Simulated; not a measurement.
# CH3FOSi: what the fields show

The calculation's input:

```
crystal:
  periodic: [false, false, false]
  atoms:
    - { symbol: C, position_ang: [-0.3736, 0.1143, 0.6385] }
    - { symbol: O, position_ang: [0.9108, 0.4655, 0.2595] }
    - { symbol: Si, position_ang: [1.4481, -0.0647, -1.2246] }
    - { symbol: F, position_ang: [0.372, -0.86, -1.9395] }
    - { symbol: H, position_ang: [-0.5728, -0.931, 0.678] }
    - { symbol: H, position_ang: [-0.6115, 0.6052, 1.614] }
    - { symbol: H, position_ang: [-1.1119, 0.6027, -0.0715] }
magnetization:
  spin_polarized: true
basis:
  gaussian: { orbitals: def2-SVP }
hamiltonian:
  xc: pbe
relax:
  f_tol: 0.02
  max_steps: 50
output:
  orbitals: {}
```

Launched as:

```sh
dft run input.yaml --threads 2 --pin off --max-ram 3072MiB --backend cpu --events-out ev --progress --plain --runs-dir out
```

The fields are those of the relaxed geometry.

All numbers below come from UKS PBE/def2-SVP.

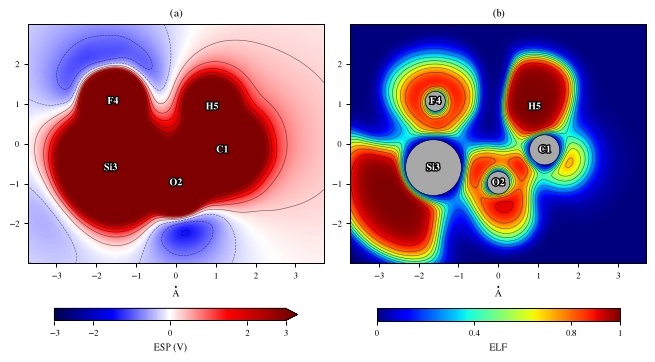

Figure 1. (a) electrostatic potential; (b) electron localisation function on the plane of atoms O2, Si3 and F4. Grey discs cover the atomic cores in the ELF map.

> What does the map show?

Atoms in the plane: C, O, Si, F and H. C–O (1.42 Å): the ELF peaks at about 0.90 between the atoms; a shared but strongly polarised pair. Si–F (1.66 Å): the ELF peaks at about 0.85 in the valence shell of F, 0.6 Å from its nucleus, and is about 0.45 at the midpoint. Si–O (1.67 Å): the ELF peaks at about 0.85 between the atoms (a shared but strongly polarised pair). C–H (1.11 Å): the ELF climbs to about 1 towards the hydrogen, as it does in any bond to H (a covalent bond by its length). The ELF also peaks beside O2, Si3 and F4, away from the bonds: lone-pair regions. In this plane, outside the dense part of the molecule, the potential is most negative (−1.4 V) near O2.

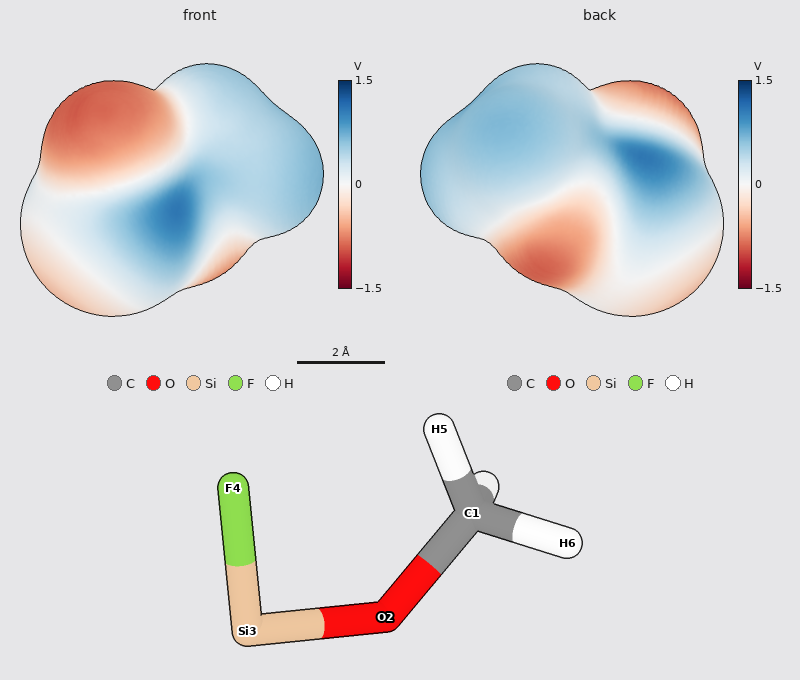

Figure 2. The molecular electrostatic potential painted on the density surface at 0.001 e/bohr³, seen from the front and from behind; red is negative and blue positive. The bare structure is drawn below in the same view.

> Where is the surface potential most negative and most positive?

The most negative region (about −0.9 V) lies over O2 and F4, the most positive (about +1.0 V) over Si3.

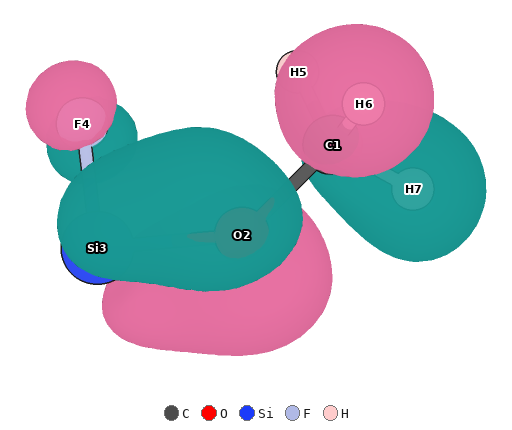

Figure 3. The HOMO−1 at ±0.1 Å⁻³ᐟ² (teal and pink are the two phases), seen at a tilt.

> What is the character of this orbital?

It lies mainly on O2 (about 55 %), C1 (about 15 %), H6 (about 10 %) and H7 (about 10 %). Its energy is −7.36 eV.

The PBE/def2-SVP relaxation behind this (7 atoms in its input) took 48 s on 2 threads of Arm Neoverse V1, with a peak memory of 0.16 GiB. The host was shared, so the time is rough. The program was a development build.
